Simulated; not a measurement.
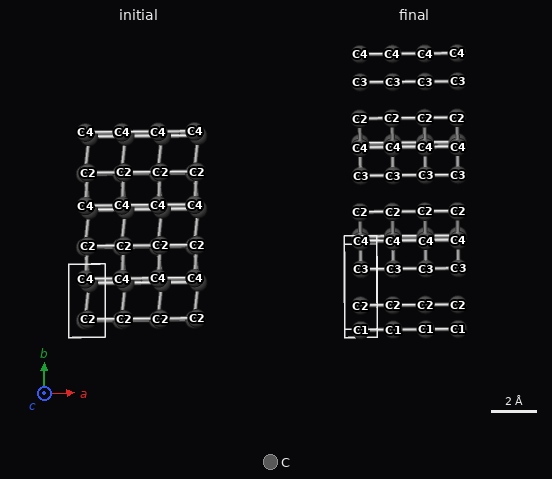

The structure of solid C (a generated structure, set up in P1) (coarse preliminary run) before (left) and after (right) a relaxation, at one scale.

A ball-and-stick model of the cell of the calculation, repeated 4 × 3 × 1 with one cell outlined, seen along the c axis.

Theory: DFT PBE, scalar-relativistic, plane waves, PAW.

Input file:
```yaml
crystal:
  lattice:
    - [1.6203624988, 0.0092079953, 0.0115990772]
    - [0.0184159906, 3.2692834132, 0.1012784921]
    - [0.0561603066, 0.2451846415, 7.8132670393]
  atoms:
    - { symbol: C, position: [0.4517326387, 0.2261810212, 0.2548748775] }
    - { symbol: C, position: [0.5231556684, 0.2442010625, 0.7497499815] }
    - { symbol: C, position: [0.5632659467, 0.7340997025, 0.2571766269] }
    - { symbol: C, position: [0.4618457462, 0.7955182138, 0.7381985142] }
basis:
  ecutwfc: 420
kpoints:
  mp_grid: { grid: [12, 6, 4] }
hamiltonian:
  xc: pbe
scf:
  occupations: { method: gaussian, width: 0.2 }
  lower_state_search: "off"
output:
  forces: true
  stress: true
  eigenvalues: true
relax:
  adjacent_minimum: "off"
  f_tol: 0.025
  max_steps: 60
  cell: { stress_tol: 0.25 }
```

Command:
```bash
dft run input.yaml --threads 1 --pin off --max-ram 2560MiB --backend cpu --events-out ev --progress --plain --runs-dir out
```

Summarise the run.

Answer. The run was cut off at its time limit before the relaxation converged, so the last structure is only a point on the way. Over 18 geometry steps the energy falls by 843 meV per atom. Largest force component: 2.2 eV/Å at the start, 0.29 eV/Å at the end. The pressure goes from 2.14 to −0.17 GPa. The largest move relative to the cell is that of C1, 0.74 Å roughly along −b. The drawn cell changes as follows: a 1.620 → 1.447 Å (−10.7 %), b 3.271 → 4.176 Å (+27.7 %), c 7.817 → 7.187 Å (−8.1 %), α 86.4° → 82.4°, β 89.2° → 89.0°, γ 89.3° → 89.6°; the volume changes by +4.1 %. Near-neighbour distances that change, for instance: C2–C4 1.802 → 2.898 Å, C1–C3 1.674 → 2.708 Å, C1–C3 (another image) 2.401 → 2.076 Å, C1–C1 1.620 → 1.447 Å. Among the angles between lasting bonds that change: C1–C1–C3 84.2° → 90.0°, C1–C1–C3 95.8° → 90.0°, C2–C4–C4 85.4° → 90.0°. The space group stays P1 (No. 1). Cost: 2.7 min on 1 thread of Arm Neoverse V2, on a shared host, peak memory 0.36 GiB.
